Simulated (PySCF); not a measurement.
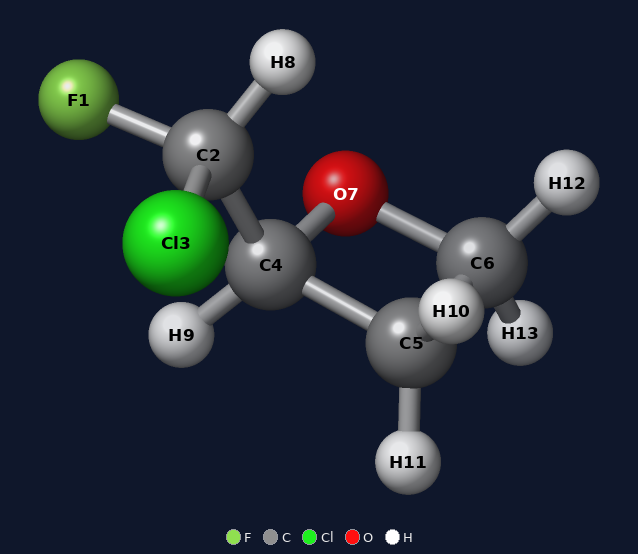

Computed geometry: GFN2-xTB optimisation. No frequency run is at hand to confirm it as a minimum. Method: B3LYP/pcJ-1 indirect spin-spin coupling, non-relativistic, gas phase (PySCF 2.14.0). Isotopes: 13C, 19F, 1H, 17O.

Give the spin–spin coupling constants of these pairs, with the number of bonds between them: F1/C2, F1/H8, F1/C4, F1/C5, F1/O7, F1/H9.

| pair | bonds apart | J (Hz) |
| --- | --- | --- |
| F1, C2 | 1 | −318.0 |
| F1, H8 | 2 | 57.2 |
| F1, C4 | 2 | 20.9 |
| F1, C5 | 3 | 3.3 |
| F1, O7 | 3 | 2.5 |
| F1, H9 | 3 | 18.0 |

Density functionals are unreliable for couplings to fluorine, so those rows may be far off.

Cost: the B3LYP/pcJ-1 indirect spin-spin coupling run behind this (13 atoms in its input) took 81 s on one thread of Arm Neoverse N1, with a peak memory of 1.1 GiB. The host was shared with other jobs, which can slow a run.
